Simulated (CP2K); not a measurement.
# Core excitations of acrylonitrile

Aim: the absorption lines of gas-phase acrylonitrile (C K and N K edges), atom by atom, and how they depend on functional, basis and the core-level correction.

Main program and level: CP2K 2026.2; linear-response TDDFT with core-valence separation, all-electron GAPW.

## Step 1: The structure

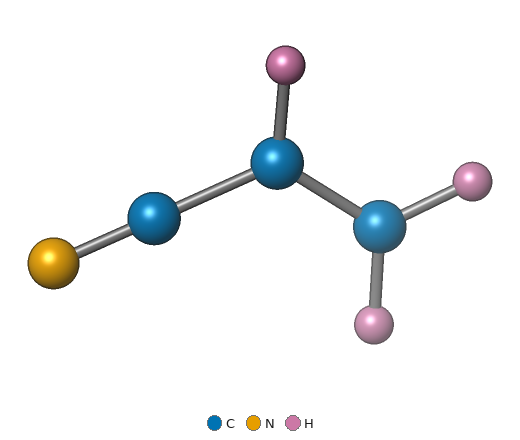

The starting structure, seen tilted (carbon blue, nitrogen orange, hydrogen pink).

Bond lengths: C1–C2 1.339 Å, C2–C3 1.422 Å, C3–N4 1.160 Å, C1–H5 1.087 Å, C1–H6 1.086 Å, C2–H7 1.084 Å. Angles: C1–C2–C3 122.5°, C1–C2–H7 120.4°, C3–C2–H7 117.1°, C2–C1–H5 121.8°, C2–C1–H6 120.7°, H5–C1–H6 117.4°, C2–C3–N4 179.8°.

## Step 2: Geometry

The start structure is a rough guess, built from the bonding pattern.

The input, run.inp:

```
&GLOBAL
  PROJECT mol
  RUN_TYPE GEO_OPT
  PRINT_LEVEL LOW
  PREFERRED_DIAG_LIBRARY SCALAPACK
&END GLOBAL
&MOTION
  &GEO_OPT
    OPTIMIZER BFGS
    MAX_ITER 60
    MAX_FORCE 6.0E-4
    MAX_DR 6.0E-3
    RMS_DR 3.0E-3
  &END GEO_OPT
&END MOTION
&FORCE_EVAL
  &DFT
    BASIS_SET_FILE_NAME BASIS_MOLOPT_UZH
    POTENTIAL_FILE_NAME POTENTIAL_UZH
    CHARGE 0
    &MGRID
      CUTOFF 320
      REL_CUTOFF 40
    &END MGRID
    &SCF
      EPS_SCF 1.0E-6
      MAX_SCF 60
    &END SCF
    &XC
      &XC_FUNCTIONAL PBE
      &END XC_FUNCTIONAL
    &END XC
  &END DFT
  &SUBSYS
    &CELL
      ABC 12 12 12
      PERIODIC XYZ
    &END CELL
    &TOPOLOGY
      &CENTER_COORDINATES
      &END CENTER_COORDINATES
    &END TOPOLOGY
    &COORD
      C    -1.018600    0.249900   -0.015600
      C     0.103900   -0.479500   -0.037300
      C     1.396100    0.104900    0.059700
      N     2.452200    0.577200    0.138600
      H    -0.997300    1.332600    0.077900
      H    -1.991100   -0.226400   -0.091800
      H     0.054700   -1.558700   -0.131500
    &END COORD
    &KIND C
      BASIS_SET TZV2P-MOLOPT-PBE-GTH-q4
      POTENTIAL GTH-PBE-q4
    &END KIND
    &KIND N
      BASIS_SET TZV2P-MOLOPT-PBE-GTH-q5
      POTENTIAL GTH-PBE-q5
    &END KIND
    &KIND H
      BASIS_SET TZV2P-MOLOPT-PBE-GTH-q1
      POTENTIAL GTH-PBE-q1
    &END KIND
  &END SUBSYS
&END FORCE_EVAL
```

Command:

```console
$ OMP_NUM_THREADS=2 cp2k.psmp -i run.inp -o run.out
```

Numbers of over 12 decimals in the logs are rounded to 6 here.

The program printed:

```text
 [... set-up and first SCF ...]
    15 DIIS/Diag.  0.44E-06    1.0     0.00000067       -28.7394950521 -5.28E-12
  *** SCF run converged in    15 steps ***
  Electronic density on regular grids:        -20.0000000000        0.0000000000
  Core density on regular grids:               19.9999999986       -0.0000000014
  Total charge density on r-space grids:       -0.0000000014
  Total charge density g-space grids:          -0.0000000014
  Overlap energy of the core charge distribution:               8.43489e-06
[...]
Total charge density on r-space grids:       -0.0000000013
  Total charge density g-space grids:          -0.0000000013
  Overlap energy of the core charge distribution:               7.13996e-06
  Self energy of the core charge distribution:                -69.061571
  Core Hamiltonian energy:                                     20.998680
  Hartree energy:                                              27.994711
  Exchange-correlation energy:                                 -8.671747
  Total energy:                                               -28.739920
 ENERGY| Total FORCE_EVAL ( QS ) energy [hartree]            -28.739920
```

It took 2.5 min on 2 threads of Arm Neoverse V1, shared host; peak memory 0.97 GiB; 4.3 min of CPU time.

The optimisation converged. Bond lengths (Å): C1–C2 1.343, C2–C3 1.427, C3–N4 1.168, C–H 1.089 to 1.092.

## Step 3: C K edge, PBEh(45%), aug-cc-pVDZ

One atom of each bonding pattern is excited: C1 (bonded to C and 2 H), C2 (bonded to 2 C and H) and C3 (bonded to C and N).

The input, run.inp:

```
&GLOBAL
  PROJECT mol
  RUN_TYPE ENERGY
  PRINT_LEVEL LOW
  PREFERRED_DIAG_LIBRARY SCALAPACK
&END GLOBAL
&FORCE_EVAL
  &DFT
    BASIS_SET_FILE_NAME EMSL_BASIS_SETS
    POTENTIAL_FILE_NAME POTENTIAL
    AUTO_BASIS RI_XAS MEDIUM
    CHARGE 0
    &MGRID
      CUTOFF 300
      REL_CUTOFF 50
      NGRIDS 5
    &END MGRID
    &QS
      METHOD GAPW
    &END QS
    &POISSON
      PERIODIC NONE
      PSOLVER WAVELET
    &END POISSON
    &SCF
      SCF_GUESS ATOMIC
      EPS_SCF 1.0E-07
      MAX_SCF 60
    &END SCF
    &XC
      &XC_FUNCTIONAL
        &HYB_GGA_XC_PBEH
          _BETA 0.45
        &END HYB_GGA_XC_PBEH
      &END XC_FUNCTIONAL
      &HF
        FRACTION 0.45
        &MEMORY
          MAX_MEMORY 3000
        &END MEMORY
      &END HF
    &END XC
    &XAS_TDP
      &DONOR_STATES
        DEFINE_EXCITED BY_INDEX
        ATOM_LIST 1 2 3
        STATE_TYPES 1s 1s 1s
        N_SEARCH 4
        LOCALIZE
      &END DONOR_STATES
      TAMM_DANCOFF T
      N_EXCITED 30
      GRID C 150 200
      &KERNEL
        RI_REGION 3
        &XC_FUNCTIONAL
          &HYB_GGA_XC_PBEH
            _BETA 0.45
          &END HYB_GGA_XC_PBEH
        &END XC_FUNCTIONAL
        &EXACT_EXCHANGE
          FRACTION 0.45
        &END EXACT_EXCHANGE
      &END KERNEL
    &END XAS_TDP
    &LOCALIZE
    &END LOCALIZE
  &END DFT
  &SUBSYS
    &CELL
      ABC 13 13 13
      PERIODIC NONE
    &END CELL
    &TOPOLOGY
      &CENTER_COORDINATES
      &END CENTER_COORDINATES
    &END TOPOLOGY
    &COORD
      C    -1.032363    0.256533   -0.015272
      C     0.099160   -0.466320   -0.037586
      C     1.401162    0.108661    0.058734
      N     2.480120    0.548195    0.137375
      H    -1.016850    1.341457    0.078024
      H    -2.001287   -0.234433   -0.090466
      H     0.070058   -1.554092   -0.130809
    &END COORD
    &KIND C
      BASIS_SET aug-cc-pVDZ
      POTENTIAL ALL
    &END KIND
    &KIND N
      BASIS_SET aug-cc-pVDZ
      POTENTIAL ALL
    &END KIND
    &KIND H
      BASIS_SET aug-cc-pVDZ
      POTENTIAL ALL
    &END KIND
  &END SUBSYS
&END FORCE_EVAL
```

The program printed:

```text
[banner, memory and clock lines left out]
 [... set-up lines ...]
 [... banner ...]
 TOTAL NUMBERS AND MAXIMUM NUMBERS
  Total number of            - Atomic kinds:                                   3
                             - Atoms:                                          7
                             - Shell sets:                                    47
                             - Shells:                                        51
                             - Primitive Cartesian functions:                 89
                             - Cartesian basis functions:                    127
                             - Spherical basis functions:                    119
  Maximum angular momentum of the orbital basis functions:                     2
 SCF PARAMETERS         Density guess:                                    ATOMIC
                        max_scf:                                              60
                        max_scf_history:                                       0
                        max_diis:                                              4
                        eps_scf:                                        1.00E-07
                        eps_scf_history:                                0.00E+00
                        eps_diis:                                       1.00E-01
                        eps_eigval:                                     1.00E-05
                        level_shift [a.u.]:                             0.000000
                        Mixing method:                           DIRECT_P_MIXING
                        No outer SCF
 Extrapolation method: initial_guess
 Number of electrons:                                                         28
 Number of occupied orbitals:                                                 14
 Number of molecular orbitals:                                                14
 Number of orbital functions:                                                119
 Number of independent orbital functions:                                    119
 SCF WAVEFUNCTION OPTIMIZATION
  Step     Update method      Time    Convergence         Total energy    Change
     1 P_Mix/Diag. 0.40E+00    6.0     1.15047034      -171.4306708657 -1.71E+02
     2 P_Mix/Diag. 0.40E+00    2.2     0.74280403      -170.9914590082  4.39E-01
     3 P_Mix/Diag. 0.40E+00    2.2     0.36823409      -170.8072321816  1.84E-01
     4 P_Mix/Diag. 0.40E+00    2.2     0.21853004      -170.7267783687  8.05E-02
     5 P_Mix/Diag. 0.40E+00    2.2     0.12295427      -170.6897106792  3.71E-02
     6 P_Mix/Diag. 0.40E+00    2.2     0.07143257      -170.6716371906  1.81E-02
     7 DIIS/Diag.  0.42E-02    2.3     0.06901722      -170.6623472802  9.29E-03
     8 DIIS/Diag.  0.63E-03    2.3     0.00094346      -170.6507590681  1.16E-02
     9 DIIS/Diag.  0.24E-03    2.2     0.00045005      -170.6507597033 -6.35E-07
    10 DIIS/Diag.  0.33E-03    2.2     0.00020887      -170.6507597257 -2.24E-08
    11 DIIS/Diag.  0.12E-03    2.2     0.00004792      -170.6507597649 -3.92E-08
    12 DIIS/Diag.  0.21E-04    2.3     0.00001754      -170.6507597699 -5.06E-09
    13 DIIS/Diag.  0.28E-05    2.3     0.00000265      -170.6507597701 -1.81E-10
    14 DIIS/Diag.  0.18E-05    2.3     0.00000142      -170.6507597701 -8.61E-12
    15 DIIS/Diag.  0.10E-05    2.3     0.00000051      -170.6507597701 -3.75E-12
    16 DIIS/Diag.  0.97E-06    2.4     0.00000043      -170.6507597701 -3.41E-13
    17 DIIS/Diag.  0.77E-06    2.3     0.00000029      -170.6507597701  2.84E-14
    18 DIIS/Diag.  0.15E-06    2.3     0.00000009      -170.6507597701 -4.26E-13
  *** SCF run converged in    18 steps ***
  Electronic density on regular grids:        -20.5454360092        7.4545639908
  Core density on regular grids:               28.0000000000       -0.0000000000
  Hard and soft densities (Lebedev):         -135.4187895541     -127.9642253312
  Total Rho_soft + Rho1_hard - Rho1_soft      -28.0000002321
  Total charge density (r-space):              -0.0000002321
  Total Rho_soft + Rho0_soft (g-space):        -0.0000002701
  Overlap energy of the core charge distribution:               2.83093e-05
  Self energy of the core charge distribution:               -139.369238
  Core Hamiltonian energy:                                    -28.305534
  Hartree energy:                                              54.142590
  Exchange-correlation energy:                                 -5.320344
  Hartree-Fock Exchange energy:                               -10.393338
  GAPW| Exc from hard and soft atomic rho1:                    -8.256427
  GAPW| local Eh = 1 center integrals:                        -33.148497
  Total energy:                                              -170.650760
  !===========================================================================!
  !                              XAS TDP                                      !
  !    Starting TDDFPT driven X-rays absorption spectroscopy calculations     !
  !===========================================================================!
  # Create and initialize the XAS_TDP environment
 LOCALIZE| The spread relative to a set of orbitals is computed
 LOCALIZE| Orbitals to be localized: Those with index between          1 and        4
 LOCALIZE| Spread defined by the Berry phase operator
 LOCALIZE| Optimal unitary transformation generated by Jacobi algorithm
  XAS_TDP| Reference calculation: Restricted Closed-Shell Kohn-Sham
  XAS_TDP| Tamm-Dancoff Approximation (TDA): On
  XAS_TDP| Transition Dipole Representation: VELOCITY
  XAS_TDP| EPS_PGF_XAS: 1.0E-05 (= EPS_PGF_ORB)
  XAS_TDP| EPS_FILTER: 1.0E-10
  XAS_TDP| Radial Grid(s) Info: Kind,  na,  nr
                                   C, 150, 200
  XAS_TDP| RI Region's Radius:  3.00 Ang
  XAS_TDP| XC Kernel Functional(s) used for the kernel:
 [... set-up lines ...]
  XAS_TDP| Exact Exchange Kernel: Yes
  EXACT_EXCHANGE| Scale: 0.450
  EXACT_EXCHANGE| Potential : Coulomb
  EXACT_EXCHANGE| EPS_SCREENING: 1.0E-08
  XAS_TDP| Overlap matrix occupation:  1.00
  # Localizing core orbitals for better identification
    Spread Functional     sum_in -w_i ln(|z_in|^2)    sum_in w_i(1-|z_in|^2)
                          sum_in w_i(1-|z_in|^2)/n
    Initial Spread (Berry) :                 0.3959215106        0.3954794645
                                             0.0988698661
    Localization by iterative Jacobi rotation
    Localization  for spin   1 converged in      2 iterations
    Spread Functional     sum_in -w_i ln(|z_in|^2)    sum_in w_i(1-|z_in|^2)
                          sum_in w_i(1-|z_in|^2)/n
    Total Spread (Berry) :                   0.3662286470        0.3658570929
                                             0.0914642732
  # Diagonalize localized MOs wrt the KS matrix in the subspace of each excited
    atom for better donor state identification.
  # Assign the relevant subset of the    4  lowest energy MOs to excited atoms
                    Associated    Associated        Distance to   MO spread (Ang^2)
  Spin  MO index    atom index     atom kind    MO center (Ang)   -w_i ln(|z_ij|^2)
     1         2             2             C          7.283E-05           2.757E-02
     1         3             3             C          2.498E-05           2.759E-02
     1         4             1             C          1.122E-05           2.756E-02
  # Integrating the xc kernel on the atomic grids ...
      Excited atom, natoms in RI_REGION:
                 1                    6
                 2                    7
                 3                    6
  # Computing the RI 3-center Coulomb integrals ...
  # Computing the RI 3-center Exchange integrals for batch    1(/   2) of 2 atoms of kind: C
  # Start of calculations for donor state of type 1s for atom   2 of kind C
    The following localized MO(s) have been associated with the donor state(s)
    based on the overlap with the components of a minimal STO basis:
                                             Spin   MO index     overlap(sum)
                                                1          2          0.98953
    The next best overlap for spin 1 is 0.00000 for MO with index    1
    Mulliken population analysis retricted to the associated MO(s) yields:
                                                  Spin  MO index     charge
                                                     1         2      0.989
    Calculations done:
    First singlet XAS excitation energy (eV):                281.329313
  # Start of calculations for donor state of type 1s for atom   3 of kind C
    The following localized MO(s) have been associated with the donor state(s)
    based on the overlap with the components of a minimal STO basis:
                                             Spin   MO index     overlap(sum)
                                                1          3          0.99564
    The next best overlap for spin 1 is 0.00000 for MO with index    1
    Mulliken population analysis retricted to the associated MO(s) yields:
                                                  Spin  MO index     charge
                                                     1         3      0.996
    Calculations done:
    First singlet XAS excitation energy (eV):                281.857197
  # Computing the RI 3-center Exchange integrals for batch    2(/   2) of 1 atoms of kind: C
  # Start of calculations for donor state of type 1s for atom   1 of kind C
    The following localized MO(s) have been associated with the donor state(s)
    based on the overlap with the components of a minimal STO basis:
                                             Spin   MO index     overlap(sum)
                                                1          4          0.98870
    The next best overlap for spin 1 is 0.00000 for MO with index    1
    Mulliken population analysis retricted to the associated MO(s) yields:
                                                  Spin  MO index     charge
                                                     1         4      0.988
    Calculations done:
    First singlet XAS excitation energy (eV):                280.461799
  !===========================================================================!
  !     End of TDDFPT driven X-rays absorption spectroscopy calculations      !
  !===========================================================================!
 ENERGY| Total FORCE_EVAL ( QS ) energy [hartree]           -170.650760
```

It took 57 s on 2 threads; peak memory 1.3 GiB; 95 s of CPU time.

119 basis functions. The leading line of an atom is its first one with 35 % of the strongest within 2.5 eV of its lowest line over the strength cut. The first lines with a strength over 0.0015, states within 0.01 eV together:

| atom | energy (eV) | states | strength, one atom |
| --- | --- | --- | --- |
| C1 (bonded to C and 2 H) | 280.46 | 1 | 0.0547 |
|  | 284.83 | 1 | 0.0054 |
|  | 285.44 | 1 | 0.0205 |
|  | 286.11 | 1 | 0.0050 |
|  | 286.43 | 1 | 0.0022 |
|  | 286.64 | 1 | 0.0067 |
|  | 287.29 | 1 | 0.0062 |
| C2 (bonded to 2 C and H) | 281.33 | 1 | 0.0422 |
|  | 284.93 | 1 | 0.0071 |
|  | 286.01 | 1 | 0.0024 |
|  | 286.23 | 1 | 0.0110 |
|  | 286.65 | 1 | 0.0036 |
|  | 286.75 | 1 | 0.0166 |
|  | 287.75 | 1 | 0.0095 |
| C3 (bonded to C and N) | 281.86 | 1 | 0.0310 |
|  | 282.48 | 1 | 0.0557 |
|  | 285.52 | 1 | 0.0310 |
|  | 285.53 | 1 | 0.0042 |
|  | 287.53 | 1 | 0.0052 |
|  | 288.26 | 1 | 0.0017 |
|  | 288.58 | 1 | 0.0026 |

On this uncorrected scale the thresholds (GW2X ionisation energy less its shift, from the run below) lie at C1 287.3, C2 287.7 and C3 287.4 eV; lines above them are discretised continuum.

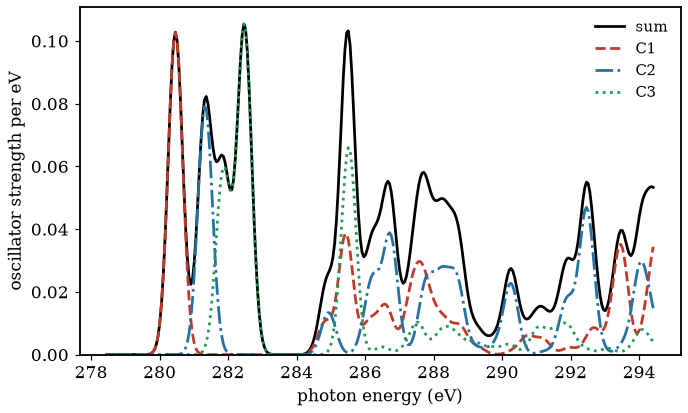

The C K spectrum of all atoms, Gaussian full width 0.5 eV.

(Part 1 of 3 ends here.)

[Banner, clock and machine lines of the logs are left out without a mark of their own.]

[Logs are printed without paths, hosts, clocks, repeated set-up lines and the standing remarks that a program may print on its own settings, such as how far it seeks lower states.]

[Hosts, paths, dates, database ids (printed as entryN), source tags and the programs' standing remarks are cut or masked in the printed files.]
